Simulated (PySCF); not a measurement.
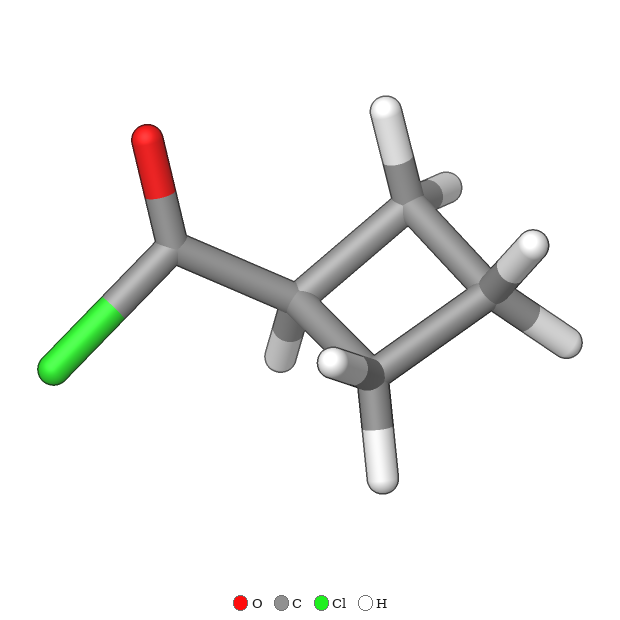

Computed geometry: GFN2-xTB optimisation. No frequency run is at hand to confirm it as a minimum. Method: PBE0/def2-SVPD, gas phase (PySCF 2.14.0). Excitations: vertical, linear response.

What does the calculation give?

The species is C₅H₇ClO (`O=C(Cl)C1CCC1`).
- dipole moment: 3.22 D
- HOMO energy (Kohn–Sham orbital): −8.48 eV
- LUMO energy (Kohn–Sham orbital): −1.10 eV
- HOMO–LUMO gap: 7.38 eV
- mean static polarisability: 73.6 bohr³
- lowest vertical singlet excitation: 5.19 eV
- its oscillator strength: 0.001
- brightest of the 6 lowest singlets: 7.59 eV
- its oscillator strength: 0.04

The TDDFT PBE0/def2-SVPD run behind this (14 atoms in its input) needed 57 s (wall time) on one thread of Arm Neoverse N1, with a peak memory of 0.84 GiB. The host was shared with other jobs, which can slow a run.
